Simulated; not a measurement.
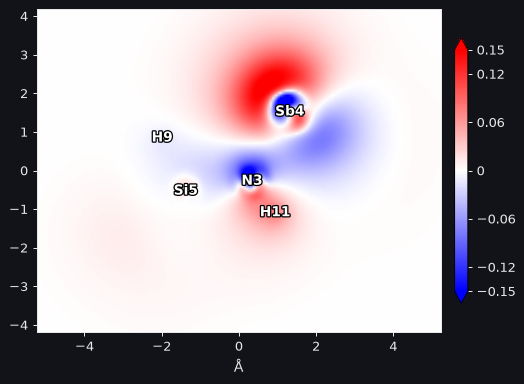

Figure. C2H10NSbSi. The HOMO on the plane of atoms Sb4, N3 and Si5 (values in Å⁻³ᐟ²; the overall sign is arbitrary).

Geometry: PBE0-D4/def2-SVP; core potentials replace the inner electrons of Sb.

Method: isolated molecule in a Gaussian basis; Kohn-Sham density functional theory, functional PBE0.

```tsv
atom	x (Å)	y (Å)	z (Å)
C	-1.2871	-0.1404	2.4661
C	2.1997	-0.9170	-1.4323
N	-0.7647	-0.5020	-0.4783
Sb	0.2521	-1.8576	-1.6289
Si	-1.8517	-0.8586	0.8250
H	-1.2250	0.9585	2.4159
H	-0.2927	-0.5247	2.7411
H	-1.9949	-0.3988	3.2703
H	-1.9084	-2.3525	0.9137
H	-3.2397	-0.3497	0.5580
H	-0.6367	0.4706	-0.7454
H	-0.0464	-1.0596	-3.1324
H	2.8798	-1.3017	-2.2071
H	2.6135	-1.1537	-0.4418
H	2.1107	0.1732	-1.5386
```

Q: What is the character of this orbital?

A: It lies mainly on N3 (about 45 %), Sb4 (about 15 %), C2 (about 10 %) and Si5 (about 10 %). Its energy is −6.89 eV.

Timing: the run behind this (15 atoms in its input) needed 9.3 s (wall time) on 2 threads of Arm Neoverse V2. Launch command: `dft run input.yaml --threads 2 --pin off --max-ram 6090MiB --events-out events.jsonl --progress --plain --runs-dir runs`. The host was shared, and the program was a development build.
